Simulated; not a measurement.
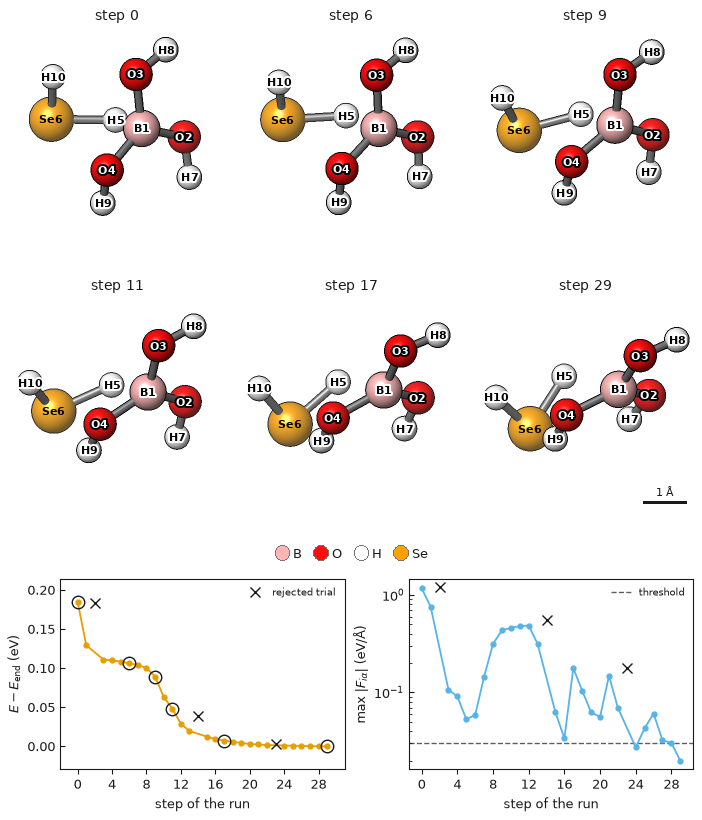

Frames of a relaxation of BH5SeO3, marked on the history of the run. Style: ball-and-stick. Shown from a free direction.

The run was meant to prepare an end point of a later path (reaction) calculation, from a guessed geometry; whether the relaxed structure still is that end point isn't judged here.

Theory: RKS PBE/def2-SVP.

The input:
```yaml
crystal:
  periodic: [false, false, false]
  atoms:
    - { symbol: B, position_ang: [-0.029588, -0.644984, 0.595612] }
    - { symbol: O, position_ang: [0.854371, -1.06208, -0.474169] }
    - { symbol: O, position_ang: [0.547217, -0.060626, 1.690642] }
    - { symbol: O, position_ang: [-1.388998, -0.801261, 0.602278] }
    - { symbol: H, position_ang: [0.530183, 0.962727, -1.448416] }
    - { symbol: Se, position_ang: [-0.474909, 2.069235, -1.310383] }
    - { symbol: H, position_ang: [0.382877, -1.583738, -1.146825] }
    - { symbol: H, position_ang: [1.518252, -0.106211, 1.631204] }
    - { symbol: H, position_ang: [-1.779203, -0.915211, -0.279637] }
    - { symbol: H, position_ang: [-0.160302, 2.14205, 0.139693] }
basis:
  gaussian: { orbitals: def2-SVP }
hamiltonian:
  xc: pbe
relax:
  f_tol: 0.03
  max_steps: 50
```

Command:
```bash
dft run input.yaml --threads 2 --pin off --max-ram 3072MiB --backend cpu --events-out ev --progress --plain --runs-dir out
```

**Describe the path.**

H10 moves most after the best rigid fit: 1.42 Å. By element the largest moves are H 1.42 Å, O 1.19 Å, Se 1.05 Å, B 0.42 Å. Some distances before and after: B1–O2 1.449 → 1.386 Å, H5–Se6 1.501 → 1.485 Å, B1–O4 1.368 → 1.380 Å. Bond angles that change, for instance: B1–O4–H9 114.1° → 111.2°. Among other motions, groups turn about B1–O4 by about 25°. After 26 accepted moves (29 points after the start) the energy has fallen by 0.185 eV. Largest force component: 1.2 eV/Å at the start, 0.02 eV/Å at the end. The line search rejected the trial steps at points 2, 14, 23 of the run, counted from 0. The forces were under the threshold at step 24 (counted from 0), but the run went on from there. Cost: 65 s on 2 threads of Arm Neoverse V1, on a shared host, peak memory 0.15 GiB. From step 0 to 6: H10 moves most (0.27 Å), energy −0.079 eV. From step 6 to 9: H10 moves most (0.44 Å), energy −0.017 eV. From step 9 to 11: H9 moves most (0.39 Å), energy −0.041 eV. From step 11 to 17: H8 moves most (0.37 Å), energy −0.041 eV. From step 17 to 29: H5 moves most (0.43 Å), energy −0.007 eV.

```tsv
step	E − E(0), eV	largest force component, eV/Å	note
0	0.0000	1.1698	
1	-0.0555	0.7576	
2	-0.0015	1.1975	rejected
3	-0.0739	0.1064	
4	-0.0749	0.0909	
5	-0.0764	0.0529	
6	-0.0787	0.0589	
7	-0.0806	0.1455	
8	-0.0847	0.3160	
9	-0.0955	0.4350	
10	-0.1216	0.4601	
11	-0.1365	0.4794	
12	-0.1559	0.4862	
13	-0.1652	0.3140	
14	-0.1461	0.5490	rejected
15	-0.1723	0.0623	
16	-0.1755	0.0337	
17	-0.1774	0.1776	
18	-0.1792	0.1040	
19	-0.1803	0.0623	
20	-0.1819	0.0562	
21	-0.1824	0.1483	
22	-0.1832	0.0694	
23	-0.1814	0.1783	rejected
24	-0.1837	0.0273	
25	-0.1840	0.0429	
26	-0.1843	0.0607	
27	-0.1846	0.0323	
28	-0.1847	0.0302	
29	-0.1848	0.0199
```

Limits of the set-up: the start holds two separate molecules, 2.3 Å apart at their closest, whose relative position is a soft coordinate and is computed without a dispersion correction.
